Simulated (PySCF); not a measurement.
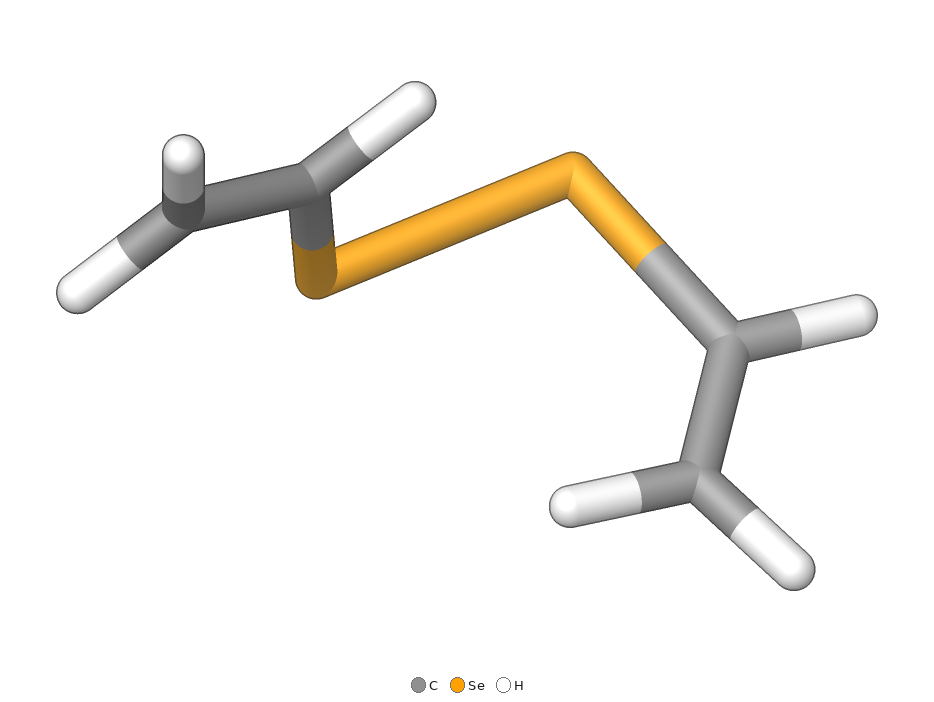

Computed geometry: GFN2-xTB optimisation. No frequency run is at hand to confirm it as a minimum. Level of theory: ωB97X-D/def2-SVPD, gas phase (PySCF 2.14.0). Excitations: vertical, linear response.

Computed properties:

The species is C₄H₆Se₂ (`C=C[Se][Se]C=C`).
- dipole moment: 1.34 D
- HOMO energy (Kohn–Sham orbital): −8.32 eV
- LUMO energy (Kohn–Sham orbital): 0.27 eV
- HOMO–LUMO gap: 8.59 eV
- mean static polarisability: 106.7 bohr³
- lowest vertical singlet excitation: 3.95 eV
- its oscillator strength: 0.003
- brightest of the 8 lowest singlets: 5.83 eV
- its oscillator strength: 0.22

The geometry is semi-empirical. Around Se such bond lengths and angles can be off by a tenth of an ångström or more and by several degrees, and values that hang on the shape move with them.

Run time: the TDDFT wB97X-D/def2-SVPD run behind this (12 atoms in its input) took 74 s on one thread of Arm Neoverse N1, with a peak memory of 0.94 GiB. The host was shared with other jobs, which can slow a run.
